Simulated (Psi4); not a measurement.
**UDSD-PBEP86/cc-pVTZ (density fitting for correlation) run of CF (SMILES [C]F)**

What is the vertical doublet–quartet gap of CF at UDSD-PBEP86/cc-pVTZ (density fitting for correlation)? Input form: an ASE script.

Program for the calculation: Psi4 1.11.

**1. The molecule**

The species is CF (2 atoms), meant as a doublet with charge 0. As SMILES, `[C]F`. The coordinates come from a PBE0-D4/def2-TZVP relaxation.

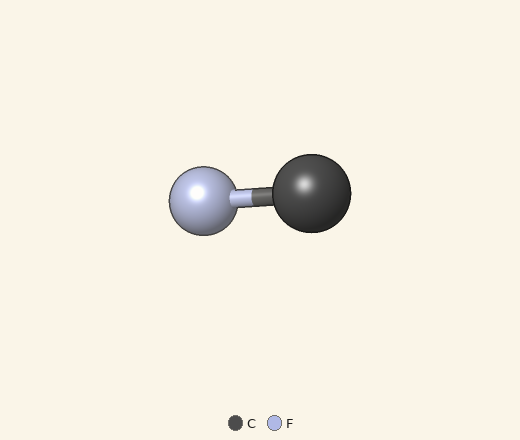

The structure, seen from a chosen angle (carbon dark grey, fluorine light blue).

**2. The energy at UDSD-PBEP86/cc-pVTZ (density fitting for correlation)**

Input file cf.xyz:

```xyz
2
CF
C      0.000000     0.000000     0.003080
F      0.000000     0.000000     1.271320
```

Input file run_ase.py:

```python
import numpy as np
from ase.calculators.psi4 import Psi4
from ase.io import read

atoms = read('cf.xyz')
calc = Psi4(atoms=atoms, method='dsd-pbep86', basis='cc-pVTZ', memory='1600MB', num_threads=1, charge=0, multiplicity=2, label='psi4-calc', reference='uks')
calc.psi4.set_options({'puream': True, 'e_convergence': 1e-09, 'd_convergence': 1e-08, 'scf_type': 'pk', 'dft_radial_points': 99, 'dft_spherical_points': 590, 'num_frozen_docc': 2, 'maxiter': 100})
atoms.calc = calc

print(f'energy: {atoms.get_potential_energy():.6f} eV')
```

The run is started by

```console
python run_ase.py
```

psi4-calc.dat:

```text
[...]
  Running in c1 symmetry.
[...]
  Nuclear repulsion =   22.531673323803066
[...]
  Multiplicity = 2
[...]
  Nalpha       = 8
  Nbeta        = 7
[...]
    Number of basis functions: 60
[...]
   @UKS iter   1:  -137.43426219269057   -5.82209e-01   2.91746e-03 ADIIS/DIIS
[...]
   @UKS iter  12:  -137.44998853169105   -3.95062e-12   6.37473e-09 DIIS
[...]
   @S^2 Observed:                7.583275803E-01
[...]
    Orbital Energies [Eh]
    ---------------------
    Alpha Occupied:
       1A    -25.833844     2A    -11.009867     3A     -1.597755
       4A     -0.864377     5A     -0.722655     6A     -0.680670
       7A     -0.539089     8A     -0.334633
    Alpha Virtual:
       9A      0.007286    10A      0.215146    11A      0.360862
      12A      0.398849    13A      0.404695    14A      0.532218
      15A      0.743577    16A      0.746000    17A      0.752789
      18A      0.857041    19A      0.870186    20A      0.955055
      21A      0.958845    22A      1.247678    23A      1.624341
      24A      2.047048    25A      2.047393    26A      2.084154
[...]
  @UKS Final Energy:  -137.44998853169105
   => Energetics <=
    Nuclear Repulsion Energy =             22.5316733238030658
    One-Electron Energy =                -234.1351960877403258
    Two-Electron Energy =                  78.6228795828955072
    DFT Exchange-Correlation Energy =      -4.4693453506492791
    Empirical Dispersion Energy =           0.0000000000000000
    VV10 Nonlocal Energy =                  0.0000000000000000
    Total Energy =                       -137.4499885316910479
[...]
 Multipole Moments:
 ------------------------------------------------------------------------------------
     Multipole            Electronic (a.u.)      Nuclear  (a.u.)        Total (a.u.)
 ------------------------------------------------------------------------------------
 L = 1.  Multiply by 2.5417464519 to convert [e a0] to [Debye]
 Dipole X            :         -0.0000000            0.0000000           -0.0000000
 Dipole Y            :         -0.0000000            0.0000000           -0.0000000
 Dipole Z            :          0.6863031           -0.4631463            0.2231568
 Magnitude           :                                                    0.2231568
[...]
```

Standard output:

```text
energy: -3745.237501 eV
```

Wall time 4.8 s (1 thread of AMD EPYC 9B14 (Zen 4), shared host); peak memory 0.46 GiB.

**3. The quartet**

Input file run_ase.py:

```python
import numpy as np
from ase.calculators.psi4 import Psi4
from ase import Atoms

mol = Atoms(['C', 'F'], positions=[
    [0.000000, 0.000000, 0.003080],
    [0.000000, 0.000000, 1.271320],
])
calc = Psi4(atoms=mol, method='dsd-pbep86', basis='cc-pVTZ', memory='1600MB', num_threads=1, charge=0, multiplicity=4, label='calc', reference='uks')
calc.psi4.set_options({'puream': True, 'e_convergence': 1e-09, 'd_convergence': 1e-08, 'scf_type': 'pk', 'dft_radial_points': 99, 'dft_spherical_points': 590, 'num_frozen_docc': 2, 'maxiter': 100})
mol.calc = calc

print(f'energy: {mol.get_potential_energy():.6f} eV')
```

The run is started by

```console
python run_ase.py
```

calc.dat:

```text
[...]
  Running in c1 symmetry.
[...]
  Nuclear repulsion =   22.531673323803066
[...]
  Multiplicity = 4
[...]
  Nalpha       = 9
  Nbeta        = 6
[...]
    Number of basis functions: 60
[...]
   @UKS iter   1:  -137.31843546637805   -4.66383e-01   3.32544e-03 ADIIS/DIIS
[...]
   @UKS iter  11:  -137.34587386332734   -4.40536e-12   5.33809e-09 DIIS
[...]
   @S^2 Observed:                3.754941213E+00
[...]
    Orbital Energies [Eh]
    ---------------------
    Alpha Occupied:
       1A    -25.794888     2A    -11.002897     3A     -1.567472
       4A     -0.870327     5A     -0.692319     6A     -0.692319
       7A     -0.636532     8A     -0.359134     9A     -0.359134
    Alpha Virtual:
      10A      0.206409    11A      0.351736    12A      0.351736
      13A      0.363114    14A      0.512032    15A      0.716779
      16A      0.716779    17A      0.769507    18A      0.849948
      19A      0.849948    20A      0.953925    21A      0.953925
      22A      1.226373    23A      1.653555    24A      2.071223
      25A      2.071223    26A      2.077511    27A      2.077511
[...]
  @UKS Final Energy:  -137.34587386332734
   => Energetics <=
    Nuclear Repulsion Energy =             22.5316733238030658
    One-Electron Energy =                -234.3416921781753217
    Two-Electron Energy =                  78.9553723940061332
    DFT Exchange-Correlation Energy =      -4.4912274029612016
    Empirical Dispersion Energy =           0.0000000000000000
    VV10 Nonlocal Energy =                  0.0000000000000000
    Total Energy =                       -137.3458738633273413
[...]
 Multipole Moments:
 ------------------------------------------------------------------------------------
     Multipole            Electronic (a.u.)      Nuclear  (a.u.)        Total (a.u.)
 ------------------------------------------------------------------------------------
 L = 1.  Multiply by 2.5417464519 to convert [e a0] to [Debye]
 Dipole X            :          0.0000000            0.0000000            0.0000000
 Dipole Y            :         -0.0000000            0.0000000           -0.0000000
 Dipole Z            :          0.1608495           -0.4631463           -0.3022968
 Magnitude           :                                                    0.3022968
[...]
```

The script printed:

```text
energy: -3741.747075 eV
```

Run time: 4.5 s. Hardware: 1 thread of AMD EPYC 9B14 (Zen 4), shared host; peak memory 0.45 GiB.

**4. Outcome**

Level: UDSD-PBEP86/cc-pVTZ (density fitting for correlation), 2 core orbitals frozen.

| quantity | value |
| --- | --- |
| doublet: total energy | -137.63494 Eh |
| doublet: HOMO energy (SCF part's orbitals) (highest over α and β) | -9.11 eV |
| doublet: LUMO energy (SCF part's orbitals) (lowest over α and β) | 0.20 eV |
| doublet: ⟨S²⟩ | 0.758 |
| quartet: total energy | -137.50667 Eh |
| quartet: HOMO energy (SCF part's orbitals) (highest over α and β) | -9.77 eV |
| quartet: LUMO energy (SCF part's orbitals) (lowest over α and β) | -2.22 eV |
| quartet: ⟨S²⟩ | 3.755 |
| vertical energy of the quartet above the doublet | 3.490 eV |

In words: At this shape the quartet lies 3.49 eV (337 kJ/mol) above the doublet.
